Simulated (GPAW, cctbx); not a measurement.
# Structure factors of CsPbF₃ by PBE, LDA and revPBE

CsPbF₃ (space group Pm3̄m, No. 221); a = 4.862 Å. The same cell was run with PBE, LDA and revPBE in GPAW, and the bars show how far three structure factors of the conventional cell lie from those by PBE. The geometry is the one relaxed with PBE. Core electrons are frozen as in free atoms.

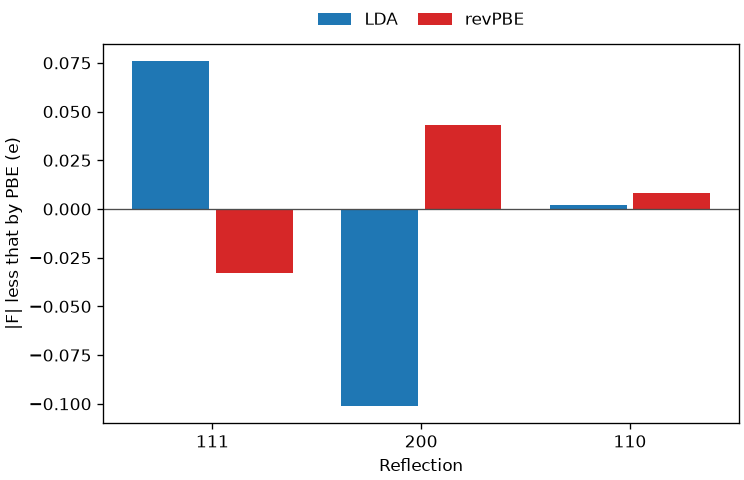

| functional | F(111) (e) | F(200) (e) | F(110) (e) |
| --- | --- | --- | --- |
| PBE | 3.996 | 133.020 | 113.652 |
| LDA | 4.072 | 132.919 | 113.654 |
| revPBE | 3.963 | 133.063 | 113.660 |

The largest difference is −0.101 e, by LDA on 200. For comparison, bonding itself changes |F| of 200 by 0.744 e with PBE, so the choice of functional is a small correction to it. The run says nothing on whether this crystal structure is the stable one.

Values given without a source come from calculations.

What the underlying runs cost (CsPbF3), on shared hosts:

| program | run | level | atoms | k-mesh | cutoff | hardware | runs | wall time |
| --- | --- | --- | --- | --- | --- | --- | --- | --- |
| GPAW | SCF and density | PBE | 5 | 4×4×4 | 550 eV | 4 MPI ranks of Intel Xeon Platinum 8488C (Sapphire Rapids) | 1 | 8.1 s |
| cctbx | structure factors | – | – | – | – | 1 thread of Intel Xeon Platinum 8488C (Sapphire Rapids) | 3 | 0.24 to 0.25 s each |
| GPAW | SCF and density | LDA | 5 | 4×4×4 | 550 eV | 4 MPI ranks of Intel Xeon Platinum 8488C (Sapphire Rapids) | 1 | 8.5 s |
| GPAW | SCF and density | revPBE | 5 | 4×4×4 | 550 eV | 4 MPI ranks of Intel Xeon Platinum 8488C (Sapphire Rapids) | 1 | 9 s |

Each time is that of one step. Some steps read the files of earlier runs, which need not all be listed here.
